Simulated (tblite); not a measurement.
# C3H7Cl3OSi2: geometry relaxation

System: C3H7Cl3OSi2.
Method: GFN2-xTB geometry optimisation, gas phase (tblite 0.8.0).

It belongs to a series of runs on one base structure; here: H on C replaced by CHCl2.

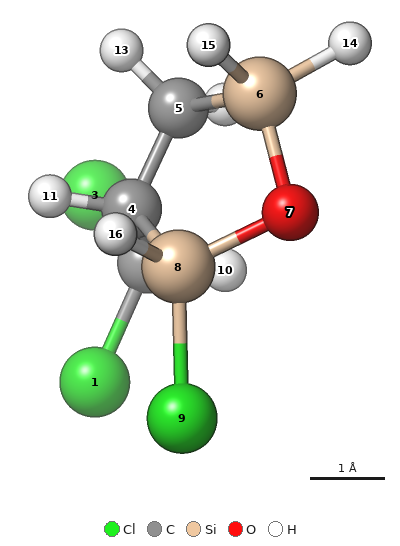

**Figure 1.** The starting structure (ball-and-stick view, seen at an oblique angle; atoms are numbered from 1 in the order of the input). Bond lengths as drawn: Cl–Si 2.07 Å, C–C 1.49 to 1.53 Å, C–Cl 1.78 Å, C–H 1.08 to 1.14 Å, C–Si 1.84 to 1.85 Å, H–Si 1.46 to 1.48 Å and O–Si 1.71 to 1.72 Å.

**Summary**

| quantity | value |
| --- | --- |
| outcome | converged |
| total energy | −852.2308 eV |
| hardware | 1 CPU thread, shared host |
| wall time | 1.4 s |
| peak memory | 0.17 GiB |

**The input**
```
{"job": {"kind": "relax", "xc": "GFN2-xTB", "basis": "xTB"}, "charge": 0, "multiplicity": 1}
Cl    -1.185200    -2.637600    -1.401800
C     -1.391200    -0.996700    -0.745800
Cl    -2.961100    -0.912400     0.082400
C     -0.314700    -0.617100     0.216500
C     -0.597900     0.792400     0.726100
Si     0.952900     1.768300     0.456600
O      1.661800     0.966000    -0.883600
Si     1.413000    -0.658700    -0.414800
Cl     1.773600    -2.045300    -1.914200
H     -1.393300    -0.298000    -1.565800
H     -0.353400    -1.304400     1.123700
H     -1.403100     1.267100     0.125000
H     -0.944500     0.765900     1.781900
H      0.628300     3.127700     0.021800
H      1.818500     1.742800     1.650700
H      2.288800    -0.951100     0.729600
```

The first line tells a small driver script what to run in tblite; the rest is the geometry in Å.

Launch command:
```bash
OMP_NUM_THREADS=1 python <driver script> task.json out
```

**The program's output**
```
step      E/eV     max force
  0    -851.26364    2.977
  1    -851.56074    1.571
  2    -851.65529    0.638
  3    -851.69765    0.697
  4    -851.74238    0.763
  5    -851.78528    0.541
  6    -851.82168    0.606
  7    -851.84834    0.431
  8    -851.86972    0.388
  9    -851.88855    0.410
 10    -851.90637    0.377
 11    -851.92360    0.354
 12    -851.93948    0.318
 13    -851.95372    0.306
 14    -851.96608    0.259
 15    -851.97654    0.254
 16    -851.98626    0.229
 17    -851.99690    0.247
 18    -852.00963    0.281
 19    -852.02338    0.309
 20    -852.03502    0.280
 21    -852.04317    0.246
 22    -852.04988    0.227
 23    -852.05843    0.231
 24    -852.06911    0.332
 25    -852.07952    0.314
 26    -852.08830    0.201
 27    -852.09537    0.170
 28    -852.10121    0.170
 29    -852.10721    0.222
 30    -852.11006    0.243
 31    -852.11590    0.144
 32    -852.11949    0.137
 33    -852.12501    0.150
 34    -852.12858    0.196
 35    -852.13247    0.169
 36    -852.13536    0.120
 37    -852.13763    0.117
 38    -852.13935    0.103
 39    -852.14079    0.099
 40    -852.14210    0.098
 41    -852.14354    0.109
 42    -852.14490    0.117
 43    -852.14609    0.090
 44    -852.14695    0.067
 45    -852.14767    0.054
 46    -852.14825    0.070
 47    -852.14901    0.070
 48    -852.14954    0.051
 49    -852.14993    0.050
 50    -852.15021    0.043
 51    -852.15049    0.048
 52    -852.15080    0.051
 53    -852.15113    0.051
 54    -852.15145    0.044
 55    -852.15173    0.038
 56    -852.15199    0.050
 57    -852.15227    0.060
 58    -852.15260    0.057
 59    -852.15298    0.049
 60    -852.15348    0.066
 61    -852.15424    0.095
 62    -852.15558    0.151
 63    -852.15777    0.193
 64    -852.16073    0.181
 65    -852.16406    0.165
 66    -852.16781    0.172
 67    -852.17267    0.176
 68    -852.16484    0.505
 69    -852.18144    0.273
 70    -852.18586    0.229
 71    -852.19440    0.190
 72    -852.20315    0.165
 73    -852.21085    0.212
 74    -852.21497    0.157
 75    -852.21768    0.101
 76    -852.21946    0.087
 77    -852.22023    0.099
 78    -852.22154    0.103
 79    -852.22240    0.087
 80    -852.22363    0.069
 81    -852.22440    0.075
 82    -852.22587    0.079
 83    -852.22712    0.067
 84    -852.22808    0.072
 85    -852.22860    0.050
 86    -852.22890    0.042
 87    -852.22916    0.039
 88    -852.22949    0.049
 89    -852.22980    0.053
 90    -852.23000    0.032
 91    -852.23010    0.020
 92    -852.23017    0.020
 93    -852.23026    0.026
 94    -852.23037    0.027
 95    -852.23050    0.027
 96    -852.23059    0.024
 97    -852.23064    0.013
 98    -852.23066    0.012
 99    -852.23068    0.011
100    -852.23070    0.012
101    -852.23073    0.012
102    -852.23076    0.013
103    -852.23078    0.008
```

**Trajectory as extended XYZ (Å, eV, eV/Å), 7 of the 104 frames kept, from step=0 to step=103**
```
16
Properties=species:S:1:pos:R:3:forces:R:3 step=0 energy=-851.26364
Cl   -1.1852   -2.6376   -1.4018   -0.2720  -0.0300   0.0470
C    -1.3912   -0.9967   -0.7458   -0.0960  -0.5030   0.1650
Cl   -2.9611   -0.9124    0.0824   -0.3330  -0.0640  -0.1020
C    -0.3147   -0.6171    0.2165   -1.1110  -0.9670   1.8550
C    -0.5979    0.7924    0.7261   -0.9970   0.1920   0.5070
Si    0.9529    1.7683    0.4566    1.1870   1.3700  -0.7370
O     1.6618    0.9660   -0.8836   -0.9010  -1.2830   2.0260
Si    1.4130   -0.6587   -0.4148    2.2510   0.1220  -1.9440
Cl    1.7736   -2.0453   -1.9142    0.0820   1.0550   0.7100
H    -1.3933   -0.2980   -1.5658   -0.2400   0.1620  -0.4980
H    -0.3534   -1.3044    1.1237   -0.1580   0.4380  -1.0290
H    -1.4031    1.2671    0.1250    0.2740  -0.3370   0.4830
H    -0.9445    0.7659    1.7819    0.0920   0.1270  -0.7440
H     0.6283    3.1277    0.0218    0.2500  -0.2090  -0.1280
H     1.8185    1.7428    1.6507   -0.0200  -0.0710  -0.3440
H     2.2888   -0.9511    0.7296   -0.0070  -0.0020  -0.2680
16
Properties=species:S:1:pos:R:3:forces:R:3 step=17 energy=-851.99690
Cl   -1.2298   -2.6997   -1.3061    0.0890  -0.1270  -0.0020
C    -1.4370   -1.0381   -0.7263   -0.1220   0.0010  -0.0680
Cl   -3.0794   -0.9264   -0.0042    0.0140   0.0080   0.0460
C    -0.3741   -0.6496    0.2749    0.0260  -0.0210  -0.0360
C    -0.6113    0.7947    0.7609   -0.0370   0.1240   0.0690
Si    0.9524    1.8467    0.4697    0.0920   0.1200   0.0070
O     1.7102    0.8531   -0.5993    0.0540  -0.0290   0.1400
Si    1.4475   -0.7334   -0.3723    0.1840  -0.0750  -0.1420
Cl    1.9197   -1.5878   -2.0975   -0.1060  -0.0510  -0.0920
H    -1.4665   -0.3923   -1.6024    0.1020   0.0740  -0.0800
H    -0.4888   -1.3297    1.1168    0.0590  -0.1120   0.1470
H    -1.4575    1.2246    0.2304   -0.0560   0.0720  -0.1750
H    -0.9300    0.7914    1.7966    0.0530  -0.0180   0.2410
H     0.8337    3.0929   -0.2485   -0.1090   0.1280  -0.1410
H     1.8357    1.9465    1.6256   -0.0660  -0.0210   0.1010
H     2.3677   -1.1840    0.6705   -0.1760  -0.0740  -0.0140
16
Properties=species:S:1:pos:R:3:forces:R:3 step=34 energy=-852.12858
Cl   -1.1304   -2.7675   -1.1551    0.0110   0.0900  -0.0160
C    -1.3938   -1.0583   -0.7266   -0.1870  -0.0020   0.0570
Cl   -3.0702   -0.9208   -0.0822    0.1300   0.0100  -0.0150
C    -0.3627   -0.6129    0.2853    0.0060  -0.0610  -0.0740
C    -0.5974    0.8368    0.7655    0.0240  -0.0030   0.0140
Si    0.9679    1.8991    0.4750   -0.0080   0.0000   0.0340
O     1.9509    0.7438   -0.1687   -0.0280  -0.0050   0.0620
Si    1.4413   -0.7845   -0.3720    0.1110  -0.0050  -0.0270
Cl    1.6843   -1.1997   -2.3005   -0.0440  -0.0150  -0.0750
H    -1.3885   -0.4736   -1.6511    0.0800  -0.0740   0.0680
H    -0.4488   -1.2873    1.1408   -0.1060   0.0010   0.0420
H    -1.4818    1.2489    0.2818    0.0280   0.0350  -0.0630
H    -0.8303    0.8255    1.8288   -0.0760  -0.0130   0.0490
H     0.8317    2.9400   -0.5355    0.0120  -0.0310   0.0000
H     1.6152    2.2980    1.7198    0.0010   0.0240  -0.0360
H     2.2049   -1.6786    0.4834    0.0450   0.0480  -0.0210
16
Properties=species:S:1:pos:R:3:forces:R:3 step=52 energy=-852.15080
Cl   -1.1310   -2.7741   -1.1362    0.0080  -0.0370  -0.0070
C    -1.3862   -1.0686   -0.7094   -0.0190   0.0320   0.0350
Cl   -3.0573   -0.9011   -0.0869    0.0230  -0.0040   0.0020
C    -0.3576   -0.6273    0.3080    0.0220   0.0010  -0.0010
C    -0.5993    0.8318    0.7641   -0.0080  -0.0010  -0.0100
Si    0.9766    1.8849    0.5057   -0.0140  -0.0180  -0.0180
O     1.9882    0.6985   -0.0240    0.0420  -0.0050   0.0040
Si    1.4490   -0.7945   -0.3620   -0.0290   0.0000   0.0010
Cl    1.5565   -1.0587   -2.3353    0.0100   0.0100  -0.0050
H    -1.3433   -0.4912   -1.6354   -0.0050  -0.0160   0.0100
H    -0.4645   -1.2892    1.1721   -0.0120   0.0160   0.0040
H    -1.4362    1.2545    0.2083   -0.0100   0.0000  -0.0200
H    -0.9123    0.8391    1.8078   -0.0120   0.0010  -0.0020
H     0.8526    2.8369   -0.5912    0.0060   0.0300   0.0030
H     1.5923    2.4013    1.7178    0.0100  -0.0160   0.0200
H     2.2649   -1.7334    0.3852   -0.0120   0.0090  -0.0150
16
Properties=species:S:1:pos:R:3:forces:R:3 step=69 energy=-852.18144
Cl   -1.0545   -2.8867   -0.9411    0.0520   0.0410   0.0980
C    -1.3905   -1.1653   -0.5946   -0.1130  -0.2310  -0.0930
Cl   -3.0194   -1.0553    0.1252   -0.0340   0.0230  -0.0790
C    -0.3498   -0.5845    0.3233    0.0450  -0.0580  -0.1530
C    -0.6350    0.9054    0.5892    0.2320   0.0620   0.0570
Si    1.0207    1.8616    0.6097    0.1160   0.0450   0.0760
O     2.0188    0.6653    0.0698    0.0570  -0.0080  -0.0150
Si    1.4192   -0.7609   -0.4205   -0.0030  -0.0090  -0.0250
Cl    1.4111   -0.7594   -2.4140   -0.0160  -0.0310  -0.0810
H    -1.4126   -0.6797   -1.5737   -0.1200   0.0860   0.1030
H    -0.3909   -1.1392    1.2636    0.0070   0.0380   0.0370
H    -1.2627    1.3035   -0.2027   -0.0950   0.0170  -0.1830
H    -1.2043    1.0374    1.5015   -0.1070  -0.0610   0.1700
H     1.0447    2.9270   -0.3876    0.0370  -0.0110   0.0480
H     1.5778    2.1789    1.9179   -0.0650   0.0340  -0.0070
H     2.2196   -1.8392    0.1224    0.0080   0.0620   0.0490
16
Properties=species:S:1:pos:R:3:forces:R:3 step=86 energy=-852.22890
Cl   -0.9705   -2.9535   -0.7466   -0.0080   0.0220   0.0100
C    -1.4290   -1.2471   -0.5091    0.0000   0.0050  -0.0010
Cl   -3.0044   -1.1953    0.3274    0.0040   0.0190  -0.0100
C    -0.3530   -0.5324    0.2677    0.0190  -0.0080   0.0070
C    -0.6337    0.9723    0.4231    0.0110  -0.0040   0.0020
Si    1.0521    1.8313    0.7103   -0.0110  -0.0060  -0.0040
O     2.0159    0.7009   -0.0086   -0.0120  -0.0110  -0.0030
Si    1.3953   -0.7150   -0.5171    0.0170   0.0100   0.0050
Cl    1.3302   -0.7270   -2.5108    0.0020  -0.0010   0.0130
H    -1.5821   -0.8213   -1.5029   -0.0220  -0.0040   0.0040
H    -0.3147   -0.9791    1.2652    0.0090  -0.0090   0.0220
H    -1.0717    1.3470   -0.5055    0.0070   0.0070  -0.0080
H    -1.3701    1.1564    1.2042    0.0010  -0.0420  -0.0030
H     1.2234    3.0535   -0.0573    0.0150   0.0290  -0.0190
H     1.4907    1.8853    2.0988   -0.0310  -0.0040   0.0040
H     2.2139   -1.7672    0.0497   -0.0020  -0.0020  -0.0190
16
Properties=species:S:1:pos:R:3:forces:R:3 step=103 energy=-852.23078
Cl   -0.9871   -2.9588   -0.7265   -0.0030  -0.0030   0.0010
C    -1.4289   -1.2485   -0.5013   -0.0040   0.0020   0.0000
Cl   -3.0021   -1.1726    0.3390    0.0010   0.0030  -0.0010
C    -0.3457   -0.5363    0.2670    0.0020   0.0010   0.0020
C    -0.6314    0.9682    0.4136    0.0060   0.0020   0.0040
Si    1.0488    1.8321    0.7104    0.0000   0.0020   0.0010
O     2.0199    0.6964    0.0080    0.0000   0.0040   0.0010
Si    1.4014   -0.7129   -0.5202   -0.0010   0.0010  -0.0030
Cl    1.3259   -0.7015   -2.5137    0.0010   0.0010   0.0010
H    -1.5851   -0.8279   -1.4968   -0.0020  -0.0050  -0.0050
H    -0.3029   -0.9783    1.2670    0.0020   0.0020   0.0020
H    -1.0640    1.3375   -0.5198   -0.0010   0.0030   0.0010
H    -1.3742    1.1465    1.1896   -0.0010  -0.0060  -0.0050
H     1.2459    3.0516   -0.0583   -0.0050  -0.0040   0.0010
H     1.4473    1.8877    2.1109    0.0030  -0.0020  -0.0010
H     2.2249   -1.7743    0.0197    0.0010  -0.0010   0.0020
```

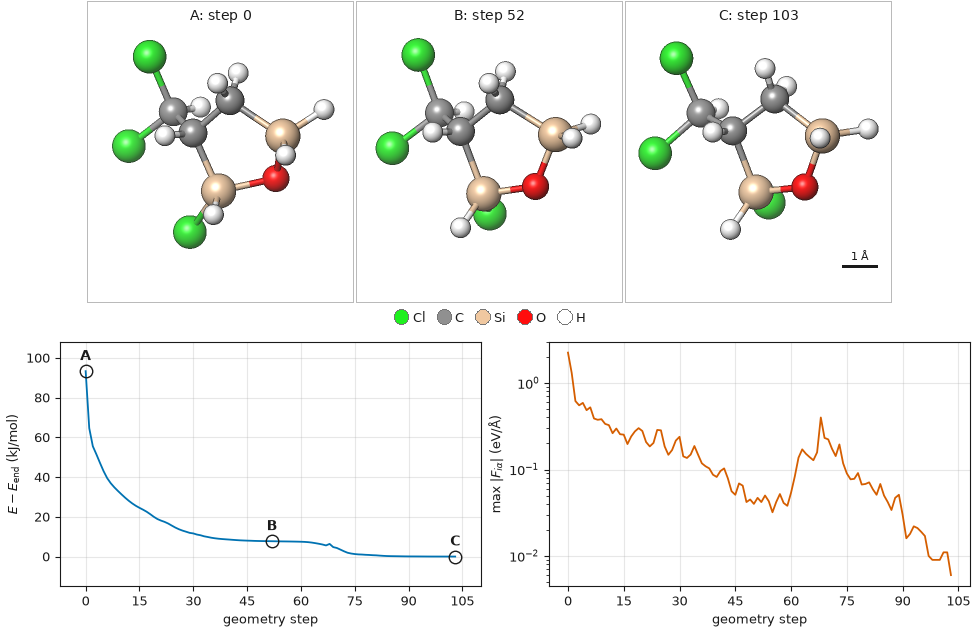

**Figure 2.** Frames of the relaxation (ball-and-stick view, seen at a tilt) above the curves, on which the letters mark them (steps are counted from 0).

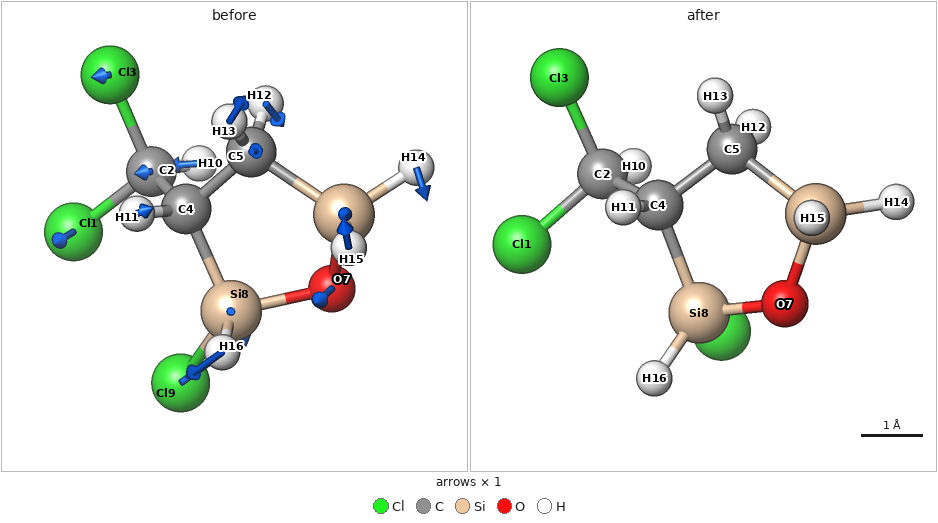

**Figure 3.** Before (left) and after (right) the relaxation, at one scale (ball-and-stick view, seen at a tilt). The blue arrows give the displacements, at true length. The largest move after the best rigid fit is that of Cl9, 1.56 Å. Largest moves by element: Cl 1.56 Å, H 1.08 Å, O 0.99 Å, C 0.36 Å, Si 0.28 Å. Among the contacts that change: C4–Si8 1.840 → 1.924 Å, O7–Si8 1.709 → 1.627 Å, Si8–Cl9 2.074 → 1.995 Å, Si6–O7 1.715 → 1.651 Å. Among the angles that change: Si6–O7–Si8 99.8° → 120.7°, C4–Si8–H16 107.3° → 115.5°, O7–Si6–H15 112.5° → 105.9°. The energy falls by 93.3 kJ/mol in 103 geometry steps. Largest force component: 2.3 eV/Å at the start, 0.006 eV/Å at the end. (Atoms are counted from 1 in the order of the input.)

Hardware: one thread of Arm Neoverse V1. The machine was shared with other jobs.
